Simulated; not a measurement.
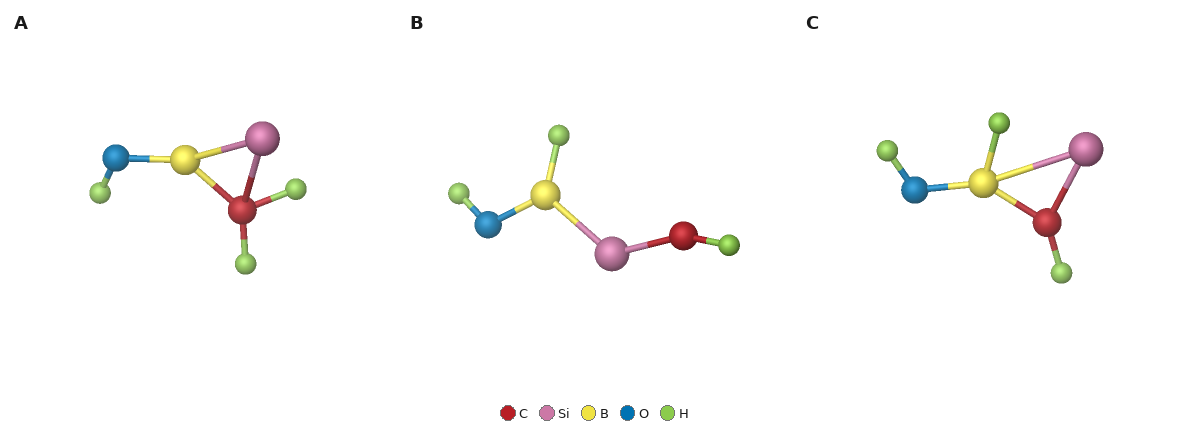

3 stationary structures of one formula. Geometries: PBE0-D4/def2-TZVP. Electronic energies: RHF-CCSD(T) (frozen core)/def2-TZVPP, without zero-point energy. No frequency run is at hand to confirm each as a minimum. Each is one conformer, not always the lowest.

### Which structure is the most stable?

C is lowest (Cs); A lies 114.1 kJ/mol above it (C1), B lies 211.0 kJ/mol above it.

Time and hardware: 3 timed runs behind this (CCSD(T)/def2-TZVPP; inputs of 7 atoms) took 9 to 10 s of wall time each, on 2 threads of AMD EPYC 9R45. The hosts were shared, so the times are rough. The program was a development build.
